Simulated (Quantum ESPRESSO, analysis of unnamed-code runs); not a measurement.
**AlP (F-43m):Be_Al (−1), modes by finite differences (Quantum ESPRESSO)**

Aim: the highest vibrational modes at Be_Al in AlP (F-43m), charge −1, from forces under small displacements. Model: a cell of 64 host atoms with 1 Al taken out and 1 Be put in.

Program: Quantum ESPRESSO 7.5. Level of theory: Quantum ESPRESSO plane-wave DFT, PBE, GBRV 1.5 PBE potentials; relaxation and finite-displacement force constants of a defect supercell. Results are calculated unless marked as measured.

**1. The starting structure**

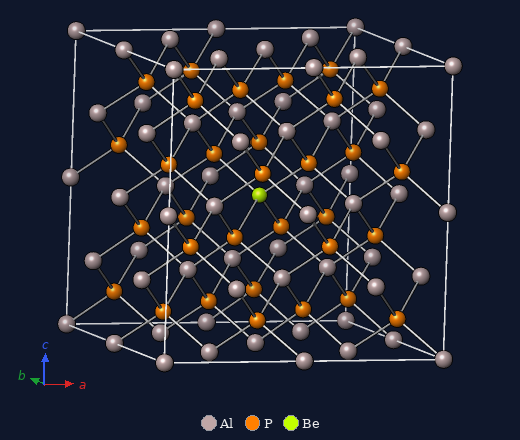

Start, viewed slightly off an axis; aluminium light grey, phosphorus orange, beryllium green. Bonds to atoms that aren't drawn are left out. Some periodic images of atoms are drawn too.

The cell holds 64 atoms: 31 Al, 32 P and 1 Be. Cell: a = 11.011 Å, b = 11.011 Å, c = 11.011 Å, α = 90.0°, β = 90.0°, γ = 90.0°. It derives from AlP. Nearest the centre at fractional (0.500, 0.500, 0.500): Be57 at 0.01 Å, P53 at 2.37 Å, P31 at 2.38 Å, P46 at 2.40 Å, P8 at 2.42 Å, Al27 at 3.87 Å, Al60 at 3.87 Å, Al44 at 3.88 Å. The cell carries charge −1.

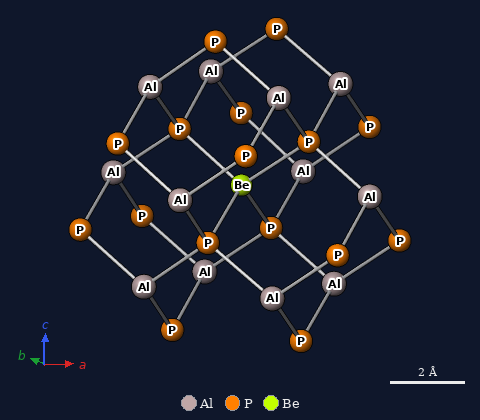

The atoms within 5 Å of the centre.

The host's cell was relaxed beforehand at this level; the supercell's shortest repeat is 11.0 Å, and it is sampled at the zone centre.

**2. Relaxation**

Harmonic modes want a structure without forces; the start is slightly displaced and has no symmetry.

Input file pw.in:

```
&CONTROL
  calculation = 'relax'
  prefix = 'pwscf'
  outdir = './tmp'
  pseudo_dir = './pseudo'
  tprnfor = .true.
  disk_io = 'low'
  nstep = 90
  forc_conv_thr = 0.00047
  etot_conv_thr = 0.0001
/
&SYSTEM
  ibrav = 0
  A = 11.01144307
  nat = 64
  ntyp = 3
  ecutwfc = 45
  ecutrho = 360
  nbnd = 137
  occupations = 'smearing'
  smearing = 'fd'
  degauss = 0.00073499
  tot_charge = -1
  nosym = .true.
/
&ELECTRONS
  conv_thr = 6d-08
  electron_maxstep = 100
  mixing_beta = 0.5
/
&IONS
  ion_dynamics = 'bfgs'
/
ATOMIC_SPECIES
Al    26.9815 al_pbe_v1.uspp.F.UPF
P     30.9738 p_pbe_v1.5.uspp.F.UPF
Be     9.0122 be_pbe_v1.4.uspp.F.UPF
CELL_PARAMETERS alat
   1.0000000001    0.0000000000    0.0000000000
   0.0000000000    0.0000000000   -1.0000000001
   0.0000000000    1.0000000001    0.0000000000
ATOMIC_POSITIONS alat
Al     0.0007210843    0.0006093991    0.0015032620
Al    -0.0010430488    0.2505399124   -0.2507073467
Al     0.2519856109    0.2485729237   -0.0018359078
Al     0.2493710323    0.0011556975   -0.2501596053
P      0.1256281145    0.3776491841   -0.1249201481
P      0.1243700605    0.1236939561   -0.3770958842
P      0.3738134965    0.1238389492   -0.1260272269
P      0.3714416488    0.3737899468   -0.3744395462
Al    -0.0015978518    0.5007884963   -0.0014773110
Al    -0.0004727794    0.7499032911   -0.2492012810
Al     0.2475971439    0.7507897516    0.0007939348
Al     0.2510711947    0.4982340812   -0.2508069380
P      0.1255509244    0.8753379645   -0.1269447043
P      0.1264724004    0.6250761833   -0.3744978023
P      0.3757841798    0.6233984187   -0.1266553987
P      0.3748604786    0.8763679093   -0.3761235878
Al    -0.0025709970    0.0007367873   -0.5013917974
Al    -0.0008435701    0.2495456056   -0.7474199879
Al     0.2512147393    0.2494401937   -0.4985648747
Al     0.2500896743    0.0005489994   -0.7512825975
P      0.1250421921    0.3765391847   -0.6260111343
P      0.1242201821    0.1258662705   -0.8770848134
P      0.3742293170    0.1231970315   -0.6238725050
P      0.3748412675    0.3745081523   -0.8764618381
Al    -0.0003209155    0.4987331942   -0.5000874681
Al    -0.0001613591    0.7524424561   -0.7519224398
Al     0.2515136433    0.7483322400   -0.5013498369
Al     0.2511808324    0.5014945120   -0.7514372394
P      0.1252496859    0.8732869336   -0.6248652655
P      0.1223927487    0.6258740411   -0.8732201829
P      0.3770027171    0.6251966703   -0.6261152374
P      0.3746648832    0.8758369551   -0.8758207527
Al     0.5017775054    0.0008801983    0.0002283033
Al     0.5012270420    0.2501039526   -0.2494268066
Al     0.7502470464    0.2503376688   -0.0003238310
Al     0.7471379904   -0.0009084776   -0.2511660166
P      0.6252860701    0.3728067312   -0.1258280052
P      0.6249785528    0.1255002676   -0.3751434334
P      0.8759147920    0.1224491433   -0.1272498580
P      0.8751905883    0.3736445879   -0.3753680076
Al     0.4979601835    0.4998433543    0.0010320388
Al     0.5015843517    0.7505881210   -0.2513511296
Al     0.7507513088    0.7499740218    0.0003807875
Al     0.7489281938    0.5013894913   -0.2508374249
P      0.6238162900    0.8759484678   -0.1246411039
P      0.6278147937    0.6236655297   -0.3735686692
P      0.8740793752    0.6245098677   -0.1253800256
P      0.8746185257    0.8745219650   -0.3750202559
Al     0.5024850921   -0.0030708225   -0.5007279493
Al     0.4986638747    0.2509455625   -0.7493673205
Al     0.7514018091    0.2505550763   -0.5012035741
Al     0.7505556522   -0.0000019543   -0.7456394780
P      0.6248882667    0.3750970674   -0.6236063871
P      0.6247637425    0.1271738917   -0.8774968652
P      0.8743615972    0.1246131415   -0.6263193671
P      0.8748318495    0.3720506676   -0.8740812287
Be     0.4992809582    0.5001437724   -0.4992602757
Al     0.4985178907    0.7511383928   -0.7502460898
Al     0.7504387398    0.7500801183   -0.4983103714
Al     0.7485655167    0.4984699857   -0.7485104582
P      0.6233940775    0.8721277307   -0.6257740209
P      0.6261016366    0.6285744213   -0.8765076116
P      0.8751514908    0.6243863034   -0.6246089470
P      0.8723053795    0.8741836810   -0.8758705690
K_POINTS gamma
```

On the command line:

```sh
$ OMP_NUM_THREADS=1 mpirun -n 4 pw.x -in pw.in > pw.out
```

The program printed:

```text
[shortened: banners, details of potentials and solvers, and blank lines are left out]
     gamma-point specific algorithms are used
     bravais-lattice index     =            0
     lattice parameter (alat)  =      20.8086  a.u.
     unit-cell volume          =    9010.0938 (a.u.)^3
     number of atoms/cell      =           64
     number of atomic types    =            3
     number of electrons       =       258.00
     number of Kohn-Sham states=          137
     kinetic-energy cutoff     =      45.0000  Ry
     charge density cutoff     =     360.0000  Ry
     scf convergence threshold =      6.0E-08
     mixing beta               =       0.5000
     number of iterations used =            8  plain     mixing
     energy convergence thresh.=      1.0E-04
     force convergence thresh. =      4.7E-04
     Exchange-correlation=  SLA  PW   PBX  PBC
                           (   1   4   3   4   0   0   0)
     nstep                     =           90
     crystal axes: (cart. coord. in units of alat)
               a(1) = (   1.000000   0.000000   0.000000 )
               a(2) = (   0.000000   0.000000  -1.000000 )
               a(3) = (   0.000000   1.000000   0.000000 )
     PseudoPot. # 1 for Al read from file:
     al_pbe_v1.uspp.F.UPF
     Pseudo is Ultrasoft + core correction, Zval =  3.0
[...]
PseudoPot. # 2 for P  read from file:
     p_pbe_v1.5.uspp.F.UPF
     Pseudo is Ultrasoft + core correction, Zval =  5.0
[...]
PseudoPot. # 3 for Be read from file:
     be_pbe_v1.4.uspp.F.UPF
     Pseudo is Ultrasoft, Zval =  4.0
[...]
atomic species   valence    mass     pseudopotential
     Al                3.00    26.98150     Al( 1.00)
     P                 5.00    30.97380     P ( 1.00)
     Be                4.00     9.01220     Be( 1.00)
     No symmetry found
     site n.     atom                  positions (alat units)
         1        Al     tau(   1) = (   0.0007211   0.0006094   0.0015033  )
         2        Al     tau(   2) = (  -0.0010430   0.2505399  -0.2507073  )
         3        Al     tau(   3) = (   0.2519856   0.2485729  -0.0018359  )
         4        Al     tau(   4) = (   0.2493710   0.0011557  -0.2501596  )
[...]
number of k points=     1  Fermi-Dirac smearing, width (Ry)=  0.0007
                       cart. coord. in units 2pi/alat
        k(    1) = (   0.0000000   0.0000000   0.0000000), wk =   2.0000000
     Dense  grid:   519643 G-vectors     FFT dimensions: ( 125, 125, 125)
     Smooth grid:   183911 G-vectors     FFT dimensions: (  90,  90,  90)
     starting charge     256.9183, renormalised to     258.0000
     Self-consistent Calculation
     iteration #  1     ecut=    45.00 Ry     beta= 0.50
     total energy              =    -734.46127112 Ry
     estimated scf accuracy    <       2.98407813 Ry
     iteration #  2     ecut=    45.00 Ry     beta= 0.50
     total energy              =    -734.93115363 Ry
     estimated scf accuracy    <       0.31568592 Ry
     iteration #  3     ecut=    45.00 Ry     beta= 0.50
     total energy              =    -734.94528438 Ry
     estimated scf accuracy    <       0.10290040 Ry
[...]
estimated scf accuracy    <       0.00000038 Ry
[... 96 further cycles ...]
     iteration #  5     ecut=    45.00 Ry     beta= 0.50
     total energy              =    -735.00450015 Ry
     estimated scf accuracy    <          5.7E-09 Ry
     iteration #  6     ecut=    45.00 Ry     beta= 0.50
     total energy              =    -735.00450015 Ry
     estimated scf accuracy    <          7.1E-10 Ry
     iteration #  7     ecut=    45.00 Ry     beta= 0.50
     End of self-consistent calculation
          k = 0.0000 0.0000 0.0000 ( 22981 PWs)   bands (ev):
   -94.1556  -6.6155  -5.7759  -5.7758  -5.7581  -5.7578  -5.7576  -5.7063
    -5.1282  -5.1279  -5.1275  -5.1237  -5.1234  -5.1220  -5.1218  -5.1217
    -5.1002  -5.0995  -5.0990  -5.0916  -4.9304  -4.9302  -4.9298  -4.8193
    -4.3812  -4.3807  -4.3803  -4.3195  -4.3192  -4.3190  -4.1832  -4.1825
[...]
7.4361
     the Fermi energy is     5.9456 ev
!    total energy              =    -735.00450015 Ry
     estimated scf accuracy    <          3.2E-10 Ry
     smearing contrib. (-TS)   =       0.00000000 Ry
     internal energy E=F+TS    =    -735.00450015 Ry
     The total energy is F=E-TS. E is the sum of the following terms:
     one-electron contribution =      80.44612274 Ry
     hartree contribution      =      68.96127071 Ry
     xc contribution           =    -328.53532591 Ry
     ewald contribution        =    -555.87656769 Ry
     convergence has been achieved in   7 iterations
     Forces acting on atoms (cartesian axes, Ry/au):
     atom    1 type  1   force =    -0.00004052    0.00014578    0.00011035
     atom    2 type  1   force =     0.00005185    0.00004384    0.00014270
     atom    3 type  1   force =    -0.00012541   -0.00005371    0.00002031
     atom    4 type  1   force =    -0.00000527    0.00028537    0.00015044
[...]
Total force =     0.002959     Total SCF correction =     0.000037
     Energy error            =      1.6E-05 Ry
     Gradient error          =      5.9E-04 Ry/Bohr
     number of scf cycles    =  13
     number of bfgs steps    =  12
     energy             old  =    -735.0044841029 Ry
     energy             new  =    -735.0045001469 Ry
     CASE: energy            _new < energy            _old
     new trust radius        =       0.0025716124 bohr
     new conv_thr            =       0.0000000006 Ry
ATOMIC_POSITIONS (alat)
Al              -0.0001397249       -0.0000220005       -0.0002448913
Al              -0.0000328589        0.2503776364       -0.2507753141
Al               0.2503728686        0.2505045330       -0.0004707267
Al               0.2503170666       -0.0001330333       -0.2510180825
[...]
Self-consistent Calculation
     iteration #  1     ecut=    45.00 Ry     beta= 0.50
     total energy              =    -735.00451569 Ry
     estimated scf accuracy    <       0.00000462 Ry
     iteration #  2     ecut=    45.00 Ry     beta= 0.50
     total energy              =    -735.00451645 Ry
     estimated scf accuracy    <       0.00000178 Ry
     iteration #  3     ecut=    45.00 Ry     beta= 0.50
     total energy              =    -735.00451683 Ry
     estimated scf accuracy    <       0.00000032 Ry
[...]
estimated scf accuracy    <       0.00000006 Ry
     iteration #  5     ecut=    45.00 Ry     beta= 0.50
     total energy              =    -735.00451696 Ry
     estimated scf accuracy    <          5.6E-09 Ry
     iteration #  6     ecut=    45.00 Ry     beta= 0.50
     total energy              =    -735.00451696 Ry
     estimated scf accuracy    <          1.3E-09 Ry
     iteration #  7     ecut=    45.00 Ry     beta= 0.50
     End of self-consistent calculation
          k = 0.0000 0.0000 0.0000 ( 22981 PWs)   bands (ev):
   -94.1536  -6.6154  -5.7771  -5.7769  -5.7578  -5.7575  -5.7574  -5.7045
    -5.1282  -5.1282  -5.1277  -5.1248  -5.1246  -5.1230  -5.1227  -5.1226
    -5.0986  -5.0984  -5.0979  -5.0910  -4.9305  -4.9301  -4.9297  -4.8188
    -4.3805  -4.3804  -4.3802  -4.3201  -4.3200  -4.3198  -4.1824  -4.1817
[...]
7.4360
     the Fermi energy is     5.9456 ev
!    total energy              =    -735.00451696 Ry
     estimated scf accuracy    <          1.7E-10 Ry
     smearing contrib. (-TS)   =       0.00000000 Ry
     internal energy E=F+TS    =    -735.00451696 Ry
     The total energy is F=E-TS. E is the sum of the following terms:
     one-electron contribution =      80.44149470 Ry
     hartree contribution      =      68.96375785 Ry
     xc contribution           =    -328.53527995 Ry
     ewald contribution        =    -555.87448955 Ry
     convergence has been achieved in   7 iterations
     Forces acting on atoms (cartesian axes, Ry/au):
     atom    1 type  1   force =     0.00006711    0.00008097   -0.00000420
     atom    2 type  1   force =    -0.00013585   -0.00003535    0.00010330
     atom    3 type  1   force =    -0.00003145   -0.00019252    0.00000677
     atom    4 type  1   force =    -0.00005984    0.00014349    0.00032919
[...]
Total force =     0.002267     Total SCF correction =     0.000023
     Energy error            =      1.7E-05 Ry
     Gradient error          =      4.6E-04 Ry/Bohr
     bfgs converged in  14 scf cycles and  13 bfgs steps
     (criteria: energy <  1.0E-04 Ry, force <  4.7E-04 Ry/Bohr)
     End of BFGS Geometry Optimization
     Final energy             =    -735.0045169608 Ry
Begin final coordinates
ATOMIC_POSITIONS (alat)
Al              -0.0001397249       -0.0000220005       -0.0002448913
Al              -0.0000328589        0.2503776364       -0.2507753141
Al               0.2503728686        0.2505045330       -0.0004707267
Al               0.2503170666       -0.0001330333       -0.2510180825
[...]
End final coordinates
   JOB DONE.
```

Wall time 9.8 min (4 MPI ranks of Arm Neoverse V2, shared host); peak memory 2.9 GiB; 39 min of CPU time.

Step by step:

```tsv
step	energy less that of the first step (eV)
0	0.0000
1	-0.1888
2	-0.3280
3	-0.4537
4	-0.5206
5	-0.5385
6	-0.5614
7	-0.5725
8	-0.5740
9	-0.5755
10	-0.5768
11	-0.5772
12	-0.5774
13	-0.5776
```

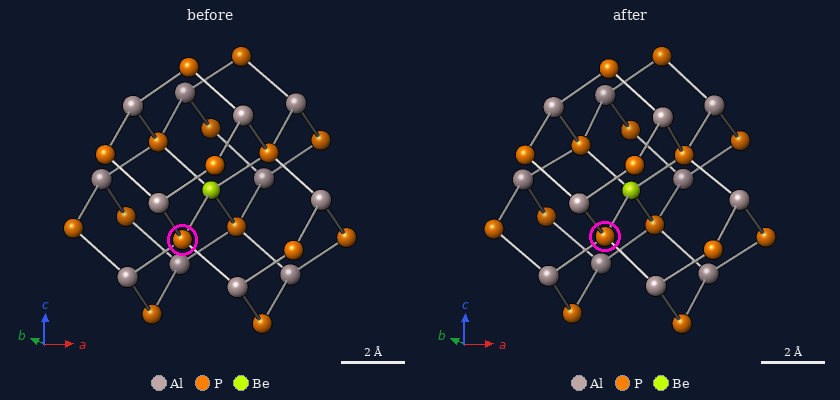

Before and after: the atoms that start within 5 Å of the centre. P8, which moves most, is ringed if it is among them.

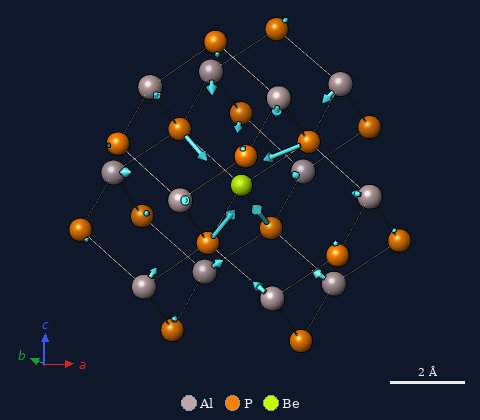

Displacements in the relaxation near the centre, exaggerated; the longest in the cell stands for 0.18 Å.

The atoms that moved most (Å):

```tsv
atom	dx	dy	dz	length
P8	0.120	0.094	-0.090	0.177
P46	-0.116	-0.071	-0.098	0.168
P31	0.060	-0.087	0.090	0.139
P53	-0.085	0.081	0.067	0.135
Al34	-0.037	0.037	-0.051	0.073
Al59	-0.048	-0.048	0.002	0.068
Al51	-0.056	0.034	-0.012	0.067
Al58	-0.008	-0.054	0.038	0.067
```

From the first step to the last the energy fell by 0.578 eV, and the largest move was 0.18 Å (P8).

**3. Displaced atoms**

Forces at +u and −u give one row of force constants by a central difference; the threshold is tighter, since small differences of forces are read.

5 atoms, the light atom and those nearest to it (P8, P31, P46, P53 and Be57) are moved by ±0.015 Å along x, y and z, one at a time: 30 runs. The first:

Input file pw.in:

```
&CONTROL
  calculation = 'scf'
  prefix = 'pwscf'
  outdir = './tmp'
  pseudo_dir = './pseudo'
  tprnfor = .true.
  disk_io = 'low'
/
&SYSTEM
  ibrav = 0
  A = 11.01144307
  nat = 64
  ntyp = 3
  ecutwfc = 45
  ecutrho = 360
  nbnd = 137
  occupations = 'smearing'
  smearing = 'fd'
  degauss = 0.00073499
  tot_charge = -1
  nosym = .true.
/
&ELECTRONS
  conv_thr = 1d-09
  electron_maxstep = 100
  mixing_beta = 0.5
  startingpot = 'file'
  startingwfc = 'file'
/
ATOMIC_SPECIES
Al    26.9815 al_pbe_v1.uspp.F.UPF
P     30.9738 p_pbe_v1.5.uspp.F.UPF
Be     9.0122 be_pbe_v1.4.uspp.F.UPF
CELL_PARAMETERS alat
   1.0000000001    0.0000000000    0.0000000000
   0.0000000000    0.0000000000   -1.0000000001
   0.0000000000    1.0000000001    0.0000000000
ATOMIC_POSITIONS alat
Al    -0.0001397249   -0.0000220005   -0.0002448913
Al    -0.0000328589    0.2503776364   -0.2507753141
[... 5 atom lines left out ...]
P      0.3836878798    0.3822964165   -0.3825996339
[... 22 atom lines left out ...]
P      0.3824941396    0.6173048674   -0.6179403707
[... 14 atom lines left out ...]
P      0.6172464698    0.6172402460   -0.3825049313
[... 6 atom lines left out ...]
P      0.6172128315    0.3824400569   -0.6174919084
[... 3 atom lines left out ...]
Be     0.4997005038    0.4998727893   -0.5000643676
[... 1 atom line left out ...]
Al     0.7461069685    0.7457393160   -0.4981300146
[... 4 atom lines left out ...]
P      0.8746220743    0.8750751003   -0.8751481267
K_POINTS gamma
```

The program printed:

```text
[shortened: banners, details of potentials and solvers, and blank lines are left out]
[banner, memory and clock lines left out]
     gamma-point specific algorithms are used
     bravais-lattice index     =            0
     lattice parameter (alat)  =      20.8086  a.u.
     unit-cell volume          =    9010.0938 (a.u.)^3
     number of atoms/cell      =           64
     number of atomic types    =            3
     number of electrons       =       258.00
     number of Kohn-Sham states=          137
     kinetic-energy cutoff     =      45.0000  Ry
     charge density cutoff     =     360.0000  Ry
     scf convergence threshold =      1.0E-09
     mixing beta               =       0.5000
     number of iterations used =            8  plain     mixing
     Exchange-correlation=  SLA  PW   PBX  PBC
                           (   1   4   3   4   0   0   0)
     crystal axes: (cart. coord. in units of alat)
               a(1) = (   1.000000   0.000000   0.000000 )
[...]
The initial density is read from file :
     ./tmp/pwscf.save/charge-density
     Self-consistent Calculation
     iteration #  1     ecut=    45.00 Ry     beta= 0.50
     total energy              =    -735.00188994 Ry
     estimated scf accuracy    <       0.00723137 Ry
     iteration #  2     ecut=    45.00 Ry     beta= 0.50
[...]
total energy              =    -735.00442612 Ry
     estimated scf accuracy    <          1.4E-09 Ry
     iteration # 11     ecut=    45.00 Ry     beta= 0.50
[...]
k = 0.0000 0.0000 0.0000 ( 22981 PWs)   bands (ev):
   -94.1412  -6.6154  -5.7774  -5.7768  -5.7577  -5.7576  -5.7569  -5.7046
[...]
the Fermi energy is     5.9461 ev
!    total energy              =    -735.00442612 Ry
     estimated scf accuracy    <          9.0E-10 Ry
[...]
convergence has been achieved in  11 iterations
     Forces acting on atoms (cartesian axes, Ry/au):
     atom    1 type  1   force =     0.00004266    0.00009049   -0.00001340
[...]
Total force =     0.007955     Total SCF correction =     0.000059
```

Run time: 49 s. Hardware: 4 MPI ranks; peak memory 1.8 GiB.

Force on Be57 when it is itself moved (eV/Å):

```tsv
move	Fx	Fy	Fz
−x	0.1050	-0.0008	-0.0008
+x	-0.0968	-0.0009	-0.0006
−y	0.0041	0.1001	-0.0007
+y	0.0040	-0.1019	-0.0007
−z	0.0039	-0.0008	0.1004
+z	0.0042	-0.0009	-0.1017
```

The 30 runs took 25 min together.

**4. The modes**

The force constants among the moved atoms are symmetrised, corrected on the diagonal by the sum over all atoms, weighted by the masses and diagonalised.

Frequencies (cm⁻¹): 231, 231, 232, 306, 306, 306, 308, 324, 324, 324, 325, 325, 480, 480, 480.

The highest, neighbours within 1.3 cm⁻¹ together:

```tsv
mode (cm⁻¹)	modes	mostly on	share
480	3	Be57	0.84
324	5	4 P atoms	1.00
308	1	4 P atoms	1.00
306	3	4 P atoms	1.00
```

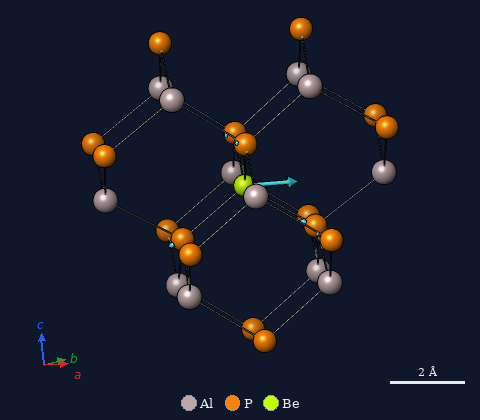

Displacements in the mode at 480 cm⁻¹; arrows are exaggerated.

**5. Summary of results**

```json
{
  "atoms displaced": "5",
  "highest modes": "480 (3 modes), 324 (5 modes), 308, 306 (3 modes) cm⁻¹",
  "highest mode lies on": "Be57, share 0.84"
}
```

In words: The highest mode lies at 480 cm⁻¹, with a share of 0.84 on Be57. In the relaxed cell the nearest neighbours of Be57 are P53 at 2.24 Å, P8 at 2.24 Å and P46 at 2.24 Å. The host's spectrum isn't part of this session; modes inside it are discrete here only because the other atoms are held. The runs told in this session's steps took 35 min of wall time together, on 4 MPI ranks. Limits: harmonic modes at zero temperature, one cell at the zone centre, and PBE's own bond lengths, which move frequencies by a few per cent; hydrogen in a bridge or a short hydrogen bond is strongly anharmonic, and modes on the outer displaced atoms depend on the cut.

[Logs are printed without paths, hosts, clocks, repeated set-up lines and the standing remarks that a program may print on its own settings, such as how far it seeks lower states.]

[Hosts, paths, dates, database ids (printed as entryN), source tags and the programs' standing remarks are cut or masked in the printed files.]
